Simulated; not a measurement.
# Molecular dynamics of InH3ClO2F (part 1 of 3)

InH3ClO2F, computed with RKS CAM-B3LYP-D4/def2-SVP.

It belongs to a series of runs on one base structure; here: dynamics from the highest image of the converged band. Figures and captions count atoms from 1; the log counts them from 0 in places.

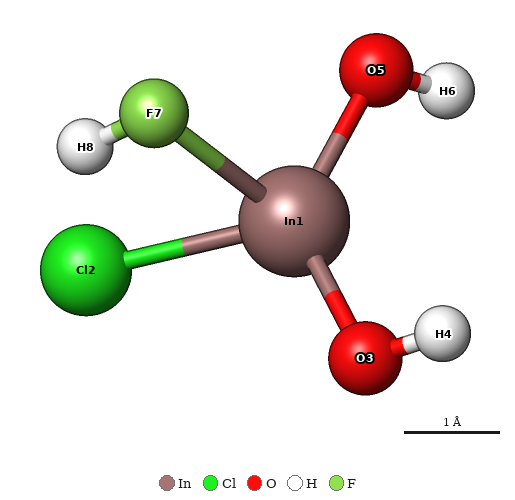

Figure 1. The starting structure (ball-and-stick view, seen at a tilt; atoms are numbered from 1 in the order of the input). Sticks mark near contacts. Bond lengths as drawn: Cl–In 2.39 Å, F–H 0.95 Å, F–In 2.34 Å, H–O 0.97 Å and In–O 1.98 Å.

**Input file**
```yaml
crystal:
  periodic: [false, false, false]
  atoms:
    - { symbol: In, position_ang: [-0.016966, -0.1339, 0.178939] }
    - { symbol: Cl, position_ang: [-0.017379, -0.193214, 2.569537] }
    - { symbol: O, position_ang: [1.756149, -0.556022, -0.587796] }
    - { symbol: H, position_ang: [1.805255, -0.385387, -1.537113] }
    - { symbol: O, position_ang: [-1.796148, -2.6e-05, -0.680542] }
    - { symbol: H, position_ang: [-2.068072, -0.807713, -1.134213] }
    - { symbol: F, position_ang: [0.162089, 2.097451, 0.863833] }
    - { symbol: H, position_ang: [0.136273, 1.796811, 1.769654] }
basis:
  gaussian: { orbitals: def2-SVP }
hamiltonian:
  xc: cam_b3lyp
  dispersion: d4
md:
  timestep: 0.5
  n_steps: 200
  ensemble: nve
  temperature: 300.0
  initial_velocities: maxwell_boltzmann
  seed: 4005
```

Machine: 4 threads of Arm Neoverse V1, 24 GiB of memory available, shared host.

Command:
```bash
dft run input.yaml --threads 4 --pin off --max-ram 5120MiB --backend cpu --events-out ev --progress --plain --runs-dir out
```

**The program's output**
```
Engine: dft, aarch64-unknown-linux-gnu
Functional definition: CAM-B3LYP
  parameter alpha = 0.19
  parameter beta = 0.46
  parameter omega = 0.33/bohr
  parameter ac = 0.81
  exchange = (1 - alpha - beta)*b88_x + beta*b88_x_sr(omega) + alpha*exact_x + beta*exact_x_lr(omega)
  correlation = (1 - ac)*vwn5_c + ac*lyp_c
1118 factors; integrals over basis functions are off by at most 4.1e-4 eV
318 factors; integrals over basis functions are off by at most 8.4e-7 eV
mean field evaluation 1: about -24536.6747 eV, gradient 7.5e1 eV
mean field evaluation 2: about -24522.5904 eV, gradient 1.1e2 eV
mean field evaluation 4: about -24546.7699 eV, gradient 3.9e0 eV
mean field evaluation 8: about -24546.8223 eV, gradient 6.3e-2 eV
mean field evaluation 16: about -24546.8223 eV, gradient 5.4e-5 eV
mean field -24546.82229074 eV, -902.0790807511 hartree, gradient 5.4e-5 eV, S^2 0.000000; 0 other end points of the search recorded, 0 dependent functions left out
the calculation of the forces begins
reference -24546.82242689 eV, -902.0790857542 hartree; 33, 33 occupied and 68, 68 virtual orbitals, 1118 factors
md step     0: t =     0.00 fs  T =   300.0 K  F+E_penalty+E_count = -24546.96404893 eV  E_kin = 0.232668 eV  conserved = -24546.73138093 eV  (29 SCF iters)
these checks for a lower state are left out or cut short: starts, cluster_reference, orbital_swaps, neighbouring_geometries, increment
1118 factors; integrals over basis functions are off by at most 4.3e-4 eV
318 factors; integrals over basis functions are off by at most 8.4e-7 eV
mean field -24546.81377292 eV, -902.0787677270 hartree, gradient 7.3e-6 eV, S^2 0.000000; 0 other end points of the search recorded, 0 dependent functions left out
the calculation of the forces begins
reference -24546.81390933 eV, -902.0787727397 hartree; 33, 33 occupied and 68, 68 virtual orbitals, 1118 factors
md step     1: t =     0.50 fs  T =   289.4 K  F+E_penalty+E_count = -24546.95553735 eV  E_kin = 0.224449 eV  conserved = -24546.73108870 eV  (35 SCF iters)
[... from here on the SCF iterations and repeated set-up lines of each step are left out, up to the last step ...]
md step     2: t =     1.00 fs  T =   262.5 K  F+E_penalty+E_count = -24546.93404182 eV  E_kin = 0.203556 eV  conserved = -24546.73048540 eV  (35 SCF iters)
md step     3: t =     1.50 fs  T =   230.8 K  F+E_penalty+E_count = -24546.90883415 eV  E_kin = 0.178975 eV  conserved = -24546.72985879 eV  (35 SCF iters)
md step     4: t =     2.00 fs  T =   206.7 K  F+E_penalty+E_count = -24546.88972458 eV  E_kin = 0.160285 eV  conserved = -24546.72943924 eV  (36 SCF iters)
md step     5: t =     2.50 fs  T =   198.6 K  F+E_penalty+E_count = -24546.88335027 eV  E_kin = 0.153996 eV  conserved = -24546.72935394 eV  (35 SCF iters)
md step     6: t =     3.00 fs  T =   208.2 K  F+E_penalty+E_count = -24546.89106679 eV  E_kin = 0.161442 eV  conserved = -24546.72962439 eV  (35 SCF iters)
md step     7: t =     3.50 fs  T =   230.1 K  F+E_penalty+E_count = -24546.90858663 eV  E_kin = 0.178418 eV  conserved = -24546.73016851 eV  (35 SCF iters)
md step     8: t =     4.00 fs  T =   253.4 K  F+E_penalty+E_count = -24546.92735157 eV  E_kin = 0.196551 eV  conserved = -24546.73080039 eV  (36 SCF iters)
md step     9: t =     4.50 fs  T =   266.0 K  F+E_penalty+E_count = -24546.93757282 eV  E_kin = 0.206319 eV  conserved = -24546.73125338 eV  (35 SCF iters)
md step    10: t =     5.00 fs  T =   259.4 K  F+E_penalty+E_count = -24546.93244887 eV  E_kin = 0.201180 eV  conserved = -24546.73126850 eV  (35 SCF iters)
md step    11: t =     5.50 fs  T =   233.8 K  F+E_penalty+E_count = -24546.91207551 eV  E_kin = 0.181318 eV  conserved = -24546.73075779 eV  (34 SCF iters)
md step    12: t =     6.00 fs  T =   199.4 K  F+E_penalty+E_count = -24546.88456821 eV  E_kin = 0.154622 eV  conserved = -24546.72994620 eV  (34 SCF iters)
md step    13: t =     6.50 fs  T =   171.7 K  F+E_penalty+E_count = -24546.86244864 eV  E_kin = 0.133138 eV  conserved = -24546.72931039 eV  (36 SCF iters)
md step    14: t =     7.00 fs  T =   162.7 K  F+E_penalty+E_count = -24546.85542590 eV  E_kin = 0.126168 eV  conserved = -24546.72925781 eV  (36 SCF iters)
md step    15: t =     7.50 fs  T =   173.5 K  F+E_penalty+E_count = -24546.86433690 eV  E_kin = 0.134535 eV  conserved = -24546.72980190 eV  (34 SCF iters)
md step    16: t =     8.00 fs  T =   193.9 K  F+E_penalty+E_count = -24546.88092572 eV  E_kin = 0.150363 eV  conserved = -24546.73056289 eV  (30 SCF iters)
md step    17: t =     8.50 fs  T =   209.4 K  F+E_penalty+E_count = -24546.89346482 eV  E_kin = 0.162383 eV  conserved = -24546.73108211 eV  (34 SCF iters)
md step    18: t =     9.00 fs  T =   209.6 K  F+E_penalty+E_count = -24546.89370341 eV  E_kin = 0.162579 eV  conserved = -24546.73112457 eV  (34 SCF iters)
md step    19: t =     9.50 fs  T =   193.2 K  F+E_penalty+E_count = -24546.88061979 eV  E_kin = 0.149872 eV  conserved = -24546.73074758 eV  (34 SCF iters)
md step    20: t =    10.00 fs  T =   167.1 K  F+E_penalty+E_count = -24546.85975457 eV  E_kin = 0.129573 eV  conserved = -24546.73018196 eV  (35 SCF iters)
md step    21: t =    10.50 fs  T =   141.9 K  F+E_penalty+E_count = -24546.83974929 eV  E_kin = 0.110068 eV  conserved = -24546.72968094 eV  (35 SCF iters)
md step    22: t =    11.00 fs  T =   127.6 K  F+E_penalty+E_count = -24546.82837760 eV  E_kin = 0.098950 eV  conserved = -24546.72942712 eV  (36 SCF iters)
md step    23: t =    11.50 fs  T =   129.1 K  F+E_penalty+E_count = -24546.82960044 eV  E_kin = 0.100101 eV  conserved = -24546.72949913 eV  (28 SCF iters)
md step    24: t =    12.00 fs  T =   144.9 K  F+E_penalty+E_count = -24546.84227609 eV  E_kin = 0.112410 eV  conserved = -24546.72986649 eV  (36 SCF iters)
md step    25: t =    12.50 fs  T =   168.0 K  F+E_penalty+E_count = -24546.86066674 eV  E_kin = 0.130276 eV  conserved = -24546.73039105 eV  (35 SCF iters)
md step    26: t =    13.00 fs  T =   188.0 K  F+E_penalty+E_count = -24546.87667602 eV  E_kin = 0.145826 eV  conserved = -24546.73085032 eV  (35 SCF iters)
md step    27: t =    13.50 fs  T =   196.5 K  F+E_penalty+E_count = -24546.88337337 eV  E_kin = 0.152364 eV  conserved = -24546.73100935 eV  (35 SCF iters)
md step    28: t =    14.00 fs  T =   190.6 K  F+E_penalty+E_count = -24546.87857725 eV  E_kin = 0.147822 eV  conserved = -24546.73075535 eV  (35 SCF iters)
md step    29: t =    14.50 fs  T =   175.6 K  F+E_penalty+E_count = -24546.86643855 eV  E_kin = 0.136220 eV  conserved = -24546.73021872 eV  (35 SCF iters)
md step    30: t =    15.00 fs  T =   161.9 K  F+E_penalty+E_count = -24546.85533506 eV  E_kin = 0.125600 eV  conserved = -24546.72973458 eV  (35 SCF iters)
md step    31: t =    15.50 fs  T =   158.8 K  F+E_penalty+E_count = -24546.85279735 eV  E_kin = 0.123192 eV  conserved = -24546.72960550 eV  (35 SCF iters)
md step    32: t =    16.00 fs  T =   169.0 K  F+E_penalty+E_count = -24546.86096411 eV  E_kin = 0.131091 eV  conserved = -24546.72987311 eV  (36 SCF iters)
md step    33: t =    16.50 fs  T =   187.6 K  F+E_penalty+E_count = -24546.87586426 eV  E_kin = 0.145532 eV  conserved = -24546.73033177 eV  (35 SCF iters)
md step    34: t =    17.00 fs  T =   205.9 K  F+E_penalty+E_count = -24546.89042678 eV  E_kin = 0.159706 eV  conserved = -24546.73072048 eV  (30 SCF iters)
md step    35: t =    17.50 fs  T =   216.1 K  F+E_penalty+E_count = -24546.89849245 eV  E_kin = 0.167620 eV  conserved = -24546.73087217 eV  (34 SCF iters)
md step    36: t =    18.00 fs  T =   215.0 K  F+E_penalty+E_count = -24546.89751423 eV  E_kin = 0.166765 eV  conserved = -24546.73074916 eV  (35 SCF iters)
md step    37: t =    18.50 fs  T =   204.8 K  F+E_penalty+E_count = -24546.88923499 eV  E_kin = 0.158809 eV  conserved = -24546.73042605 eV  (35 SCF iters)
md step    38: t =    19.00 fs  T =   191.5 K  F+E_penalty+E_count = -24546.87855363 eV  E_kin = 0.148503 eV  conserved = -24546.73005048 eV  (35 SCF iters)
md step    39: t =    19.50 fs  T =   182.4 K  F+E_penalty+E_count = -24546.87121727 eV  E_kin = 0.141433 eV  conserved = -24546.72978446 eV  (36 SCF iters)
md step    40: t =    20.00 fs  T =   182.5 K  F+E_penalty+E_count = -24546.87127908 eV  E_kin = 0.141536 eV  conserved = -24546.72974310 eV  (35 SCF iters)
md step    41: t =    20.50 fs  T =   192.6 K  F+E_penalty+E_count = -24546.87929393 eV  E_kin = 0.149342 eV  conserved = -24546.72995182 eV  (35 SCF iters)
md step    42: t =    21.00 fs  T =   208.4 K  F+E_penalty+E_count = -24546.89195124 eV  E_kin = 0.161624 eV  conserved = -24546.73032699 eV  (34 SCF iters)
md step    43: t =    21.50 fs  T =   222.7 K  F+E_penalty+E_count = -24546.90343559 eV  E_kin = 0.172746 eV  conserved = -24546.73068924 eV  (35 SCF iters)
md step    44: t =    22.00 fs  T =   228.8 K  F+E_penalty+E_count = -24546.90824401 eV  E_kin = 0.177414 eV  conserved = -24546.73083027 eV  (34 SCF iters)
md step    45: t =    22.50 fs  T =   224.0 K  F+E_penalty+E_count = -24546.90435005 eV  E_kin = 0.173711 eV  conserved = -24546.73063921 eV  (34 SCF iters)
md step    46: t =    23.00 fs  T =   212.2 K  F+E_penalty+E_count = -24546.89477568 eV  E_kin = 0.164553 eV  conserved = -24546.73022312 eV  (34 SCF iters)
md step    47: t =    23.50 fs  T =   201.1 K  F+E_penalty+E_count = -24546.88587761 eV  E_kin = 0.155997 eV  conserved = -24546.72988032 eV  (35 SCF iters)
md step    48: t =    24.00 fs  T =   197.3 K  F+E_penalty+E_count = -24546.88289795 eV  E_kin = 0.153030 eV  conserved = -24546.72986752 eV  (35 SCF iters)
md step    49: t =    24.50 fs  T =   201.2 K  F+E_penalty+E_count = -24546.88619421 eV  E_kin = 0.156032 eV  conserved = -24546.73016239 eV  (35 SCF iters)
md step    50: t =    25.00 fs  T =   207.6 K  F+E_penalty+E_count = -24546.89149959 eV  E_kin = 0.160997 eV  conserved = -24546.73050213 eV  (36 SCF iters)
md step    51: t =    25.50 fs  T =   210.2 K  F+E_penalty+E_count = -24546.89368370 eV  E_kin = 0.163028 eV  conserved = -24546.73065527 eV  (36 SCF iters)
md step    52: t =    26.00 fs  T =   205.8 K  F+E_penalty+E_count = -24546.89021780 eV  E_kin = 0.159623 eV  conserved = -24546.73059503 eV  (30 SCF iters)
md step    53: t =    26.50 fs  T =   195.2 K  F+E_penalty+E_count = -24546.88178793 eV  E_kin = 0.151363 eV  conserved = -24546.73042517 eV  (35 SCF iters)
md step    54: t =    27.00 fs  T =   181.4 K  F+E_penalty+E_count = -24546.87091411 eV  E_kin = 0.140681 eV  conserved = -24546.73023328 eV  (36 SCF iters)
md step    55: t =    27.50 fs  T =   168.3 K  F+E_penalty+E_count = -24546.86058789 eV  E_kin = 0.130529 eV  conserved = -24546.73005862 eV  (35 SCF iters)
md step    56: t =    28.00 fs  T =   159.4 K  F+E_penalty+E_count = -24546.85352649 eV  E_kin = 0.123586 eV  conserved = -24546.72994015 eV  (35 SCF iters)
md step    57: t =    28.50 fs  T =   156.7 K  F+E_penalty+E_count = -24546.85148489 eV  E_kin = 0.121549 eV  conserved = -24546.72993606 eV  (35 SCF iters)
md step    58: t =    29.00 fs  T =   160.3 K  F+E_penalty+E_count = -24546.85437927 eV  E_kin = 0.124293 eV  conserved = -24546.73008626 eV  (35 SCF iters)
md step    59: t =    29.50 fs  T =   166.9 K  F+E_penalty+E_count = -24546.85976633 eV  E_kin = 0.129409 eV  conserved = -24546.73035779 eV  (35 SCF iters)
md step    60: t =    30.00 fs  T =   171.3 K  F+E_penalty+E_count = -24546.86345515 eV  E_kin = 0.132832 eV  conserved = -24546.73062327 eV  (35 SCF iters)
md step    61: t =    30.50 fs  T =   168.7 K  F+E_penalty+E_count = -24546.86152638 eV  E_kin = 0.130823 eV  conserved = -24546.73070300 eV  (34 SCF iters)
md step    62: t =    31.00 fs  T =   158.0 K  F+E_penalty+E_count = -24546.85303632 eV  E_kin = 0.122555 eV  conserved = -24546.73048156 eV  (35 SCF iters)
md step    63: t =    31.50 fs  T =   143.8 K  F+E_penalty+E_count = -24546.84160897 eV  E_kin = 0.111564 eV  conserved = -24546.73004473 eV  (35 SCF iters)
md step    64: t =    32.00 fs  T =   134.5 K  F+E_penalty+E_count = -24546.83397287 eV  E_kin = 0.104279 eV  conserved = -24546.72969363 eV  (34 SCF iters)
md step    65: t =    32.50 fs  T =   136.3 K  F+E_penalty+E_count = -24546.83541920 eV  E_kin = 0.105687 eV  conserved = -24546.72973222 eV  (35 SCF iters)
md step    66: t =    33.00 fs  T =   148.5 K  F+E_penalty+E_count = -24546.84537557 eV  E_kin = 0.115202 eV  conserved = -24546.73017365 eV  (35 SCF iters)
md step    67: t =    33.50 fs  T =   163.2 K  F+E_penalty+E_count = -24546.85726992 eV  E_kin = 0.126577 eV  conserved = -24546.73069255 eV  (36 SCF iters)
md step    68: t =    34.00 fs  T =   170.7 K  F+E_penalty+E_count = -24546.86329344 eV  E_kin = 0.132379 eV  conserved = -24546.73091419 eV  (36 SCF iters)
md step    69: t =    34.50 fs  T =   166.6 K  F+E_penalty+E_count = -24546.85993228 eV  E_kin = 0.129200 eV  conserved = -24546.73073235 eV  (36 SCF iters)
md step    70: t =    35.00 fs  T =   153.9 K  F+E_penalty+E_count = -24546.84967935 eV  E_kin = 0.119341 eV  conserved = -24546.73033880 eV  (30 SCF iters)
md step    71: t =    35.50 fs  T =   139.7 K  F+E_penalty+E_count = -24546.83836429 eV  E_kin = 0.108366 eV  conserved = -24546.72999835 eV  (36 SCF iters)
md step    72: t =    36.00 fs  T =   130.7 K  F+E_penalty+E_count = -24546.83123414 eV  E_kin = 0.101391 eV  conserved = -24546.72984289 eV  (36 SCF iters)
md step    73: t =    36.50 fs  T =   130.2 K  F+E_penalty+E_count = -24546.83080366 eV  E_kin = 0.100945 eV  conserved = -24546.72985899 eV  (36 SCF iters)
md step    74: t =    37.00 fs  T =   137.8 K  F+E_penalty+E_count = -24546.83684701 eV  E_kin = 0.106855 eV  conserved = -24546.72999159 eV  (36 SCF iters)
md step    75: t =    37.50 fs  T =   150.8 K  F+E_penalty+E_count = -24546.84716032 eV  E_kin = 0.116951 eV  conserved = -24546.73020884 eV  (35 SCF iters)
md step    76: t =    38.00 fs  T =   164.6 K  F+E_penalty+E_count = -24546.85814835 eV  E_kin = 0.127670 eV  conserved = -24546.73047806 eV  (36 SCF iters)
md step    77: t =    38.50 fs  T =   173.8 K  F+E_penalty+E_count = -24546.86549710 eV  E_kin = 0.134783 eV  conserved = -24546.73071423 eV  (36 SCF iters)
md step    78: t =    39.00 fs  T =   173.8 K  F+E_penalty+E_count = -24546.86560540 eV  E_kin = 0.134830 eV  conserved = -24546.73077565 eV  (35 SCF iters)
md step    79: t =    39.50 fs  T =   164.0 K  F+E_penalty+E_count = -24546.85774666 eV  E_kin = 0.127201 eV  conserved = -24546.73054587 eV  (35 SCF iters)
md step    80: t =    40.00 fs  T =   149.1 K  F+E_penalty+E_count = -24546.84567929 eV  E_kin = 0.115608 eV  conserved = -24546.73007110 eV  (35 SCF iters)
md step    81: t =    40.50 fs  T =   138.1 K  F+E_penalty+E_count = -24546.83673403 eV  E_kin = 0.107110 eV  conserved = -24546.72962436 eV  (35 SCF iters)
md step    82: t =    41.00 fs  T =   139.3 K  F+E_penalty+E_count = -24546.83761758 eV  E_kin = 0.108061 eV  conserved = -24546.72955692 eV  (36 SCF iters)
md step    83: t =    41.50 fs  T =   153.8 K  F+E_penalty+E_count = -24546.84925756 eV  E_kin = 0.119264 eV  conserved = -24546.72999310 eV  (35 SCF iters)
md step    84: t =    42.00 fs  T =   173.3 K  F+E_penalty+E_count = -24546.86508212 eV  E_kin = 0.134411 eV  conserved = -24546.73067133 eV  (36 SCF iters)
md step    85: t =    42.50 fs  T =   185.4 K  F+E_penalty+E_count = -24546.87492985 eV  E_kin = 0.143795 eV  conserved = -24546.73113514 eV  (36 SCF iters)
md step    86: t =    43.00 fs  T =   181.4 K  F+E_penalty+E_count = -24546.87181379 eV  E_kin = 0.140720 eV  conserved = -24546.73109362 eV  (34 SCF iters)
md step    87: t =    43.50 fs  T =   162.1 K  F+E_penalty+E_count = -24546.85630438 eV  E_kin = 0.125690 eV  conserved = -24546.73061441 eV  (30 SCF iters)
md step    88: t =    44.00 fs  T =   136.2 K  F+E_penalty+E_count = -24546.83562583 eV  E_kin = 0.105604 eV  conserved = -24546.73002216 eV  (36 SCF iters)
md step    89: t =    44.50 fs  T =   115.0 K  F+E_penalty+E_count = -24546.81885094 eV  E_kin = 0.089212 eV  conserved = -24546.72963870 eV  (36 SCF iters)
md step    90: t =    45.00 fs  T =   106.3 K  F+E_penalty+E_count = -24546.81199663 eV  E_kin = 0.082405 eV  conserved = -24546.72959119 eV  (36 SCF iters)
md step    91: t =    45.50 fs  T =   111.0 K  F+E_penalty+E_count = -24546.81591229 eV  E_kin = 0.086096 eV  conserved = -24546.72981584 eV  (35 SCF iters)
md step    92: t =    46.00 fs  T =   124.9 K  F+E_penalty+E_count = -24546.82707496 eV  E_kin = 0.096895 eV  conserved = -24546.73018008 eV  (36 SCF iters)
md step    93: t =    46.50 fs  T =   140.6 K  F+E_penalty+E_count = -24546.83961189 eV  E_kin = 0.109044 eV  conserved = -24546.73056765 eV  (36 SCF iters)
md step    94: t =    47.00 fs  T =   150.1 K  F+E_penalty+E_count = -24546.84726052 eV  E_kin = 0.116388 eV  conserved = -24546.73087250 eV  (36 SCF iters)
md step    95: t =    47.50 fs  T =   147.3 K  F+E_penalty+E_count = -24546.84522235 eV  E_kin = 0.114255 eV  conserved = -24546.73096688 eV  (36 SCF iters)
md step    96: t =    48.00 fs  T =   130.9 K  F+E_penalty+E_count = -24546.83222090 eV  E_kin = 0.101487 eV  conserved = -24546.73073427 eV  (35 SCF iters)
md step    97: t =    48.50 fs  T =   105.7 K  F+E_penalty+E_count = -24546.81216261 eV  E_kin = 0.081975 eV  conserved = -24546.73018777 eV  (36 SCF iters)
md step    98: t =    49.00 fs  T =    82.7 K  F+E_penalty+E_count = -24546.79367839 eV  E_kin = 0.064107 eV  conserved = -24546.72957151 eV  (35 SCF iters)
md step    99: t =    49.50 fs  T =    73.4 K  F+E_penalty+E_count = -24546.78623113 eV  E_kin = 0.056951 eV  conserved = -24546.72927971 eV  (35 SCF iters)
md step   100: t =    50.00 fs  T =    83.3 K  F+E_penalty+E_count = -24546.79419229 eV  E_kin = 0.064628 eV  conserved = -24546.72956455 eV  (35 SCF iters)
md step   101: t =    50.50 fs  T =   106.9 K  F+E_penalty+E_count = -24546.81317867 eV  E_kin = 0.082889 eV  conserved = -24546.73028969 eV  (36 SCF iters)
md step   102: t =    51.00 fs  T =   130.4 K  F+E_penalty+E_count = -24546.83214261 eV  E_kin = 0.101134 eV  conserved = -24546.73100837 eV  (34 SCF iters)
md step   103: t =    51.50 fs  T =   140.2 K  F+E_penalty+E_count = -24546.84006401 eV  E_kin = 0.108769 eV  conserved = -24546.73129470 eV  (35 SCF iters)
md step   104: t =    52.00 fs  T =   130.8 K  F+E_penalty+E_count = -24546.83242557 eV  E_kin = 0.101413 eV  conserved = -24546.73101266 eV  (30 SCF iters)
md step   105: t =    52.50 fs  T =   107.1 K  F+E_penalty+E_count = -24546.81339083 eV  E_kin = 0.083038 eV  conserved = -24546.73035315 eV  (36 SCF iters)
```

The CAM-B3LYP-D4/def2-SVP dynamics run behind this (8 atoms in its input) took 6.6 min of wall time on 4 threads of Arm Neoverse V1. The machine was shared with other jobs. The program was a development build.
